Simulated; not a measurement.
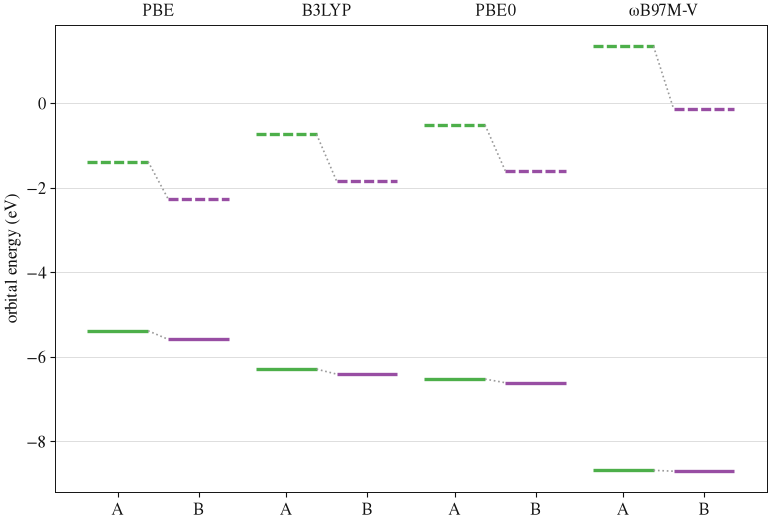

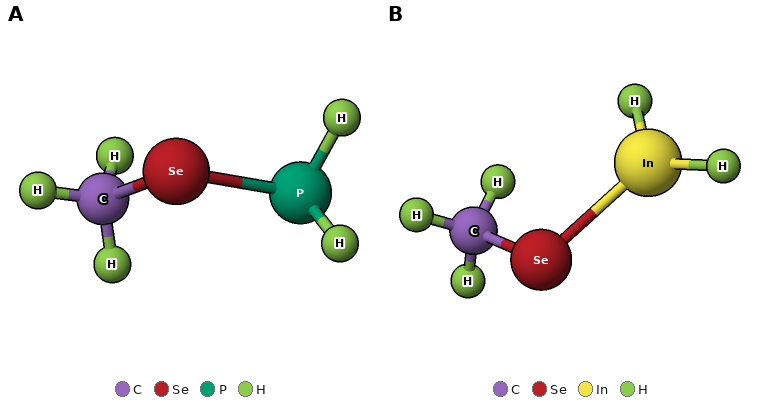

One change: A, CH₅PSe (SMILES C[Se]P), becomes B, CH₅InSe (SMILES C[Se][InH2]). PH₂ on Se is replaced by InH₂. HOMO (solid) and LUMO (dashed) computed in def2-TZVPP at PBE0-D4/def2-TZVP geometries, both minima by their frequencies, gas phase. Empty levels above zero depend strongly on the basis.

What does the change do to HOMO and LUMO?

Answer. PBE: the HOMO falls by 0.20 eV, the LUMO falls by 0.89 eV, and the separation goes from 4.00 to 3.31 eV. B3LYP: the HOMO falls by 0.12 eV, the LUMO falls by 1.11 eV, and the separation goes from 5.55 to 4.56 eV. PBE0: the HOMO falls by 0.09 eV, the LUMO falls by 1.08 eV, and the separation goes from 6.01 to 5.01 eV. ωB97M-V: the HOMO falls by 0.02 eV, the LUMO falls by 1.49 eV, and the separation goes from 10.03 to 8.56 eV.

Do the functionals agree on the effect?

Answer. They agree on the direction for both levels; the HOMO shift lies between −0.20 and −0.02 eV and the LUMO shift between −1.49 and −0.89 eV, while the separations themselves differ by up to 6.0 eV between functionals.

Caveats: core potentials past krypton; spin-orbit coupling is left out, and with In it can shift these values.
